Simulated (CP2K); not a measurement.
# MNDO run of CH7BClP (SMILES [PH3+][BH2-]CCl)

Aim: the vertical electron affinity of CH7BClP at MNDO, from 2 runs. The job is set up through an ASE script.

Program for the calculation: CP2K 2026.2.

## (1) The system as given

CH7BClP: 11 atoms, total charge 0, spin state singlet. As SMILES, `[PH3+][BH2-]CCl`. The coordinates come from a GFN2-xTB relaxation. This is one conformer, not always the lowest.

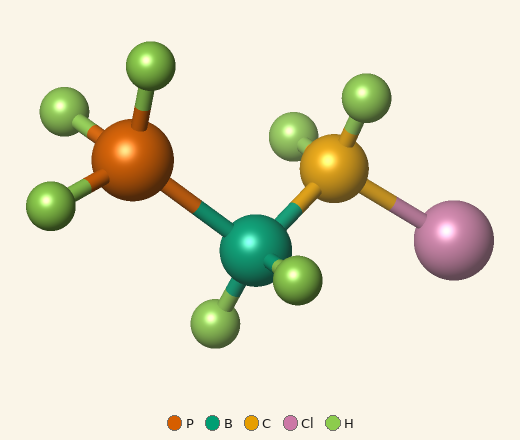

The structure, seen from a chosen angle (phosphorus orange, boron teal, carbon amber, chlorine pink, hydrogen green).

## (2) Energy and forces at MNDO

job.py reads:

```python
import numpy as np
from ase import Atoms
from ase.calculators.cp2k import CP2K

atoms = Atoms(['P', 'B', 'C', 'Cl', 'H', 'H', 'H', 'H', 'H', 'H', 'H'],
              positions=[(-0.151100, 1.454280, -0.161140),
                         (-0.622540, -0.320440, 0.430420),
                         (0.574570, -1.286990, -0.124000),
                         (0.289120, -2.990390, 0.345470),
                         (-0.977530, 2.513960, 0.161230),
                         (1.044280, 2.025270, 0.240890),
                         (-0.021940, 1.727150, -1.512620),
                         (-0.666080, -0.244380, 1.617690),
                         (-1.682280, -0.535350, -0.066690),
                         (0.655310, -1.302170, -1.213630),
                         (1.558190, -1.040940, 0.282380)])
atoms.set_cell([15.2, 17.5, 15.1])
atoms.center()
template = """
&FORCE_EVAL
  METHOD QS
  &DFT
    &QS
      METHOD MNDO
      EPS_DEFAULT 1.0E-10
      &SE
        &COULOMB
          CUTOFF [angstrom] 50
          RC_RANGE [angstrom] 0
        &END COULOMB
        &EXCHANGE
          CUTOFF [angstrom] 50
          RC_RANGE [angstrom] 0
        &END EXCHANGE
      &END SE
    &END QS
    &POISSON
      PERIODIC NONE
      POISSON_SOLVER ANALYTIC
    &END POISSON
    &SCF
      SCF_GUESS ATOMIC
      EPS_SCF 1.0E-07
      MAX_SCF 50
      &OT
        MINIMIZER CG
        PRECONDITIONER FULL_SINGLE_INVERSE
      &END OT
      &OUTER_SCF
        EPS_SCF 1.0E-07
        MAX_SCF 10
      &END OUTER_SCF
    &END SCF
    # extra output
    &PRINT
      &MOMENTS
        PERIODIC F
        REFERENCE COM
        MAX_MOMENT 1
      &END MOMENTS
      &MO_CUBES
        NLUMO 3
        NHOMO -1
        WRITE_CUBE F
      &END MO_CUBES
      &HIRSHFELD OFF
      &END HIRSHFELD
    &END PRINT
  &END DFT
  # structure
  &SUBSYS
  &END SUBSYS
&END FORCE_EVAL
"""
calc = CP2K(command="cp2k.psmp -s", label="molecule", inp=template, basis_set=None, basis_set_file=None, potential_file=None, pseudo_potential=None, xc=None, cutoff=None, max_scf=None, charge=None, uks=False,
            force_eval_method=None, print_level="LOW", poisson_solver=None, stress_tensor=False)
atoms.calc = calc
e = atoms.get_potential_energy()
f = atoms.get_forces()
print(f"energy = {e:.6f} eV")
print("forces (eV/angstrom):")
for s, v in zip(atoms.get_chemical_symbols(), f):
    print(f"{s:2s} {v[0]:10.5f} {v[1]:10.5f} {v[2]:10.5f}")
```

Run with:

```bash
$ OMP_NUM_THREADS=1 python job.py
```

The program printed:

```text
energy = -808.414058 eV
forces (eV/angstrom):
P     0.48983    2.22045   -0.67950
B     0.54776   -2.47092    0.10515
C    -1.31434    1.34643    0.54429
Cl   -0.24845   -0.46543    0.23141
H     0.39476   -0.91096   -0.08539
H    -0.80295   -0.61242   -0.12260
H    -0.18251   -0.44320    0.90761
H     0.12746    0.46261   -0.61858
H     0.51960    0.57224    0.03936
H    -0.04291    0.07176   -0.61085
H     0.51175    0.22944    0.28912
```

molecule.out, cut to the lines that bear on the results:

```text
CP2K| version string:                                       CP2K version 2026.2
[...]
 GLOBAL| Method name                                                        CP2K
[...]
 GLOBAL| Run type                                                   ENERGY_FORCE
[...]
 *** WARNING in qs_kind_types.F:2264 :: Information provided in the input ***
 *** file regarding BASIS for KIND <P> will be ignored!                   ***
 *** WARNING in qs_kind_types.F:2264 :: Information provided in the input ***
 *** file regarding BASIS for KIND <B> will be ignored!                   ***
 *** WARNING in qs_kind_types.F:2264 :: Information provided in the input ***
 *** file regarding BASIS for KIND <C> will be ignored!                   ***
 *** WARNING in qs_kind_types.F:2264 :: Information provided in the input ***
 *** file regarding BASIS for KIND <Cl> will be ignored!                  ***
 *** WARNING in qs_kind_types.F:2264 :: Information provided in the input ***
 *** file regarding BASIS for KIND <H> will be ignored!                   ***
[...]
                             - Atoms:                                         11
[...]
                             - Spherical basis functions:                     23
[...]
 Number of electrons:                                                         26
[...]
     1 OT CG       0.80E-01    0.0     0.30948242       -25.4067642421 -2.54E+01
[...]
    12 OT CG       0.29E+00    0.0     0.00000004       -29.7086712785 -4.76E-13
  *** SCF run converged in    12 steps ***
  Core-core repulsion energy [eV]:                           1500.66478223416834
  Core Hamiltonian energy [eV]:                             -1257.75031291187929
  Two-electron integral energy [eV]:                        -2102.65705469768773
  Electronic energy [eV]:                                   -2309.07884026072361
  Total energy [eV]:                                         -808.41405802655493
  Atomic reference energy [eV]:                               807.88275970593418
  Heat of formation [kcal/mol]:                               -12.25203130640908
[...]
 SE_DIPOLE| Moment [Debye]         -1.33560688      -6.87958898       1.99817917
 SE_DIPOLE| Derivative [a.u.]       0.00000000       0.00000000       0.00000000
[...]
 ENERGY| Total FORCE_EVAL ( QS ) energy [hartree]            -29.708671278464863
[...]
```

Wall time 2.2 s (1 thread of Arm Neoverse N1, shared host); peak memory 0.13 GiB.

## (3) The doublet anion at the same level

Edit job.py of step 2 so:

```diff
@@ -20,4 +20,7 @@
 &FORCE_EVAL
-  METHOD QS
+  METHOD Quickstep
   &DFT
+    CHARGE -1
+    MULTIPLICITY 2
+    SPIN_POLARIZED T
     &QS
@@ -43,6 +46,6 @@
       EPS_SCF 1.0E-07
-      MAX_SCF 50
+      MAX_SCF 40
       &OT
-        MINIMIZER CG
-        PRECONDITIONER FULL_SINGLE_INVERSE
+        MINIMIZER DIIS
+        PRECONDITIONER FULL_ALL
       &END OT
@@ -50,6 +53,5 @@
         EPS_SCF 1.0E-07
-        MAX_SCF 10
+        MAX_SCF 5
       &END OUTER_SCF
     &END SCF
-    # extra output
     &PRINT
@@ -61,3 +63,3 @@
       &MO_CUBES
-        NLUMO 3
+        NLUMO 1
         NHOMO -1
@@ -69,3 +71,2 @@
   &END DFT
-  # structure
   &SUBSYS
@@ -74,10 +75,8 @@
 """
-calc = CP2K(command="cp2k.psmp -s", label="molecule", inp=template, basis_set=None, basis_set_file=None, potential_file=None, pseudo_potential=None, xc=None, cutoff=None, max_scf=None, charge=None, uks=False,
+cp2k = CP2K(command="cp2k.psmp -s", label="gas", inp=template, basis_set=None, basis_set_file=None, potential_file=None, pseudo_potential=None, xc=None, cutoff=None, max_scf=None, charge=None, uks=False,
             force_eval_method=None, print_level="LOW", poisson_solver=None, stress_tensor=False)
-atoms.calc = calc
-e = atoms.get_potential_energy()
-f = atoms.get_forces()
-print(f"energy = {e:.6f} eV")
-print("forces (eV/angstrom):")
-for s, v in zip(atoms.get_chemical_symbols(), f):
-    print(f"{s:2s} {v[0]:10.5f} {v[1]:10.5f} {v[2]:10.5f}")
+atoms.calc = cp2k
+print("E / eV:", round(atoms.get_potential_energy(), 6))
+forces = atoms.get_forces()
+print(np.array2string(forces, precision=5, suppress_small=True))
+print("largest force / (eV/A): %.4f" % np.linalg.norm(forces, axis=1).max())
```

Run with:

```bash
$ OMP_NUM_THREADS=1 python job.py
```

The program printed:

```text
E / eV: -809.811235
[[ 0.21866  1.13488 -0.32705]
 [ 1.26531  0.19165 -0.78487]
 [-1.80167  2.03735  0.71754]
 [-0.11606 -1.53475  0.33792]
 [-0.30744 -0.54412  0.28287]
 [ 0.03342 -0.55727  0.33569]
 [-0.19064 -0.62241 -0.04191]
 [-0.03572 -0.17721 -0.48742]
 [ 0.42416 -0.04736  0.28217]
 [-0.03123 -0.0218  -0.62247]
 [ 0.5412   0.14102  0.30752]]
largest force / (eV/A): 2.8128
```

gas.out, cut to the lines that bear on the results:

```text
CP2K| version string:                                       CP2K version 2026.2
[...]
 GLOBAL| Method name                                                        CP2K
[...]
 GLOBAL| Run type                                                   ENERGY_FORCE
[...]
 *** WARNING in qs_kind_types.F:2264 :: Information provided in the input ***
 *** file regarding BASIS for KIND <P> will be ignored!                   ***
 *** WARNING in qs_kind_types.F:2264 :: Information provided in the input ***
 *** file regarding BASIS for KIND <B> will be ignored!                   ***
 *** WARNING in qs_kind_types.F:2264 :: Information provided in the input ***
 *** file regarding BASIS for KIND <C> will be ignored!                   ***
 *** WARNING in qs_kind_types.F:2264 :: Information provided in the input ***
 *** file regarding BASIS for KIND <Cl> will be ignored!                  ***
 *** WARNING in qs_kind_types.F:2264 :: Information provided in the input ***
 *** file regarding BASIS for KIND <H> will be ignored!                   ***
[...]
                             - Atoms:                                         11
[...]
                             - Spherical basis functions:                     23
[...]
 Number of electrons:                                                         14
[...]
     1 OT DIIS     0.15E+00    0.0     0.15135771       -25.5410873800 -2.55E+01
[...]
    17 OT DIIS     0.15E+00    0.0     0.00000010       -29.7600165816 -8.36E-12
  *** SCF run converged in    17 steps ***
  Core-core repulsion energy [eV]:                           1500.66478223416834
  Core Hamiltonian energy [eV]:                             -1274.27428383503820
  Two-electron integral energy [eV]:                        -2072.40346635721426
  Electronic energy [eV]:                                   -2310.47601701364556
  Total energy [eV]:                                         -809.81123477947699
  Atomic reference energy [eV]:                               807.88275970593418
  Heat of formation [kcal/mol]:                               -44.47169519954348
[...]
 SE_DIPOLE| Moment [Debye]         -2.13727072       2.65383223       0.81984672
 SE_DIPOLE| Derivative [a.u.]       0.00000000       0.00000000       0.00000000
[...]
 ENERGY| Total FORCE_EVAL ( QS ) energy [hartree]            -29.760016581603622
[...]
```

Run time: 2.6 s. Hardware: 1 thread of Arm Neoverse N1, shared host; peak memory 0.14 GiB.

## (4) What came out

At MNDO:

| quantity | value |
| --- | --- |
| singlet CH7BClP: total energy | -29.70867 Eh |
| singlet CH7BClP: dipole moment | 7.29 D |
| singlet CH7BClP: heat of formation | -12.3 kcal/mol |
| doublet anion: total energy | -29.76002 Eh |
| doublet anion: heat of formation | -44.5 kcal/mol |
| vertical electron affinity (to the doublet anion) | 1.397 eV |

In words: At fixed nuclei the extra electron is bound by 1.40 eV (32 kcal/mol). A minimal valence basis can't be trusted even for the sign of an electron affinity.
